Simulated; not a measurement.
```xyz
20

Si   -0.5765   -0.3138   -0.0347
Si    0.7829   -0.9833    1.7598
Si   -2.8245   -0.4596    0.6220
Si   -0.2019   -1.7331   -1.8574
O    -0.1963    1.2387   -0.5631
H     2.1283    2.5707    0.4018
Cl    1.5438    2.9860    1.5304
H     1.5184    1.5687   -1.1908
O     2.4333    1.8792   -1.0508
H     2.2220   -0.8163    1.4259
H     0.4688   -0.2150    2.9932
H     0.5054   -2.4251    2.0119
H    -3.1125    0.5114    1.7133
H    -3.0842   -1.8360    1.1265
H    -3.7421   -0.1831   -0.5163
H    -0.5047   -3.1265   -1.4329
H     1.2168   -1.6592   -2.3016
H    -1.0811   -1.3765   -3.0037
H    -0.1375    1.8988    0.1427
H     2.6414    2.4740   -1.7757
```

The reactant side of a reaction path; geometry: PBE0-D4/def2-TZVP.

Level of theory: RKS PBE0-D4/def2-TZVPP.

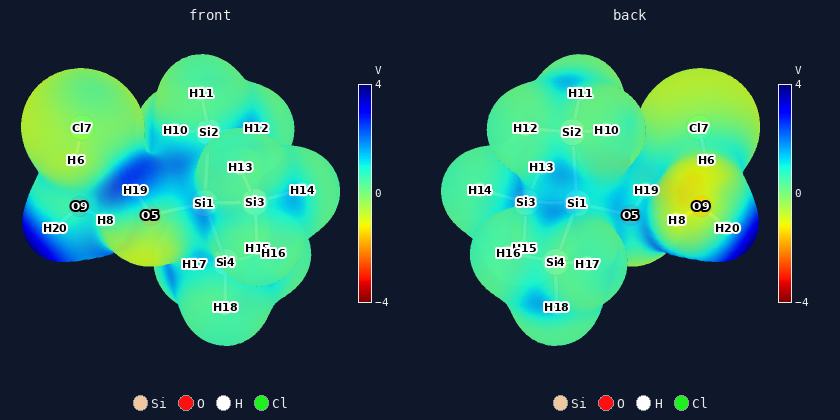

H10OSi4···HCl···H2O. The molecular electrostatic potential painted on the density surface at 0.004 e/bohr³, seen from the front and from behind; the colour scale runs from red (negative) to blue (positive).

### Where is the surface potential most negative and most positive?

The most negative region (about −1.2 V, or −28 kcal/mol for a unit charge) lies over O9, the most positive (about +3.6 V, or +83 kcal/mol for a unit charge) over H20. O9 is a likely acceptor of a hydrogen bond.

Run time: the PBE0-D4/def2-TZVPP run behind this (20 atoms in its input) took 2.2 s on one NVIDIA H100 GPU, with 4 threads of AMD EPYC 7R13. The command was `dft run in.yaml --threads 4 --pin off --events-out ev --progress --plain --max-ram 46080MiB --backend cuda --devices 0, --max-vram 37GiB`. The host and GPU were shared with other jobs. The program was a development build.
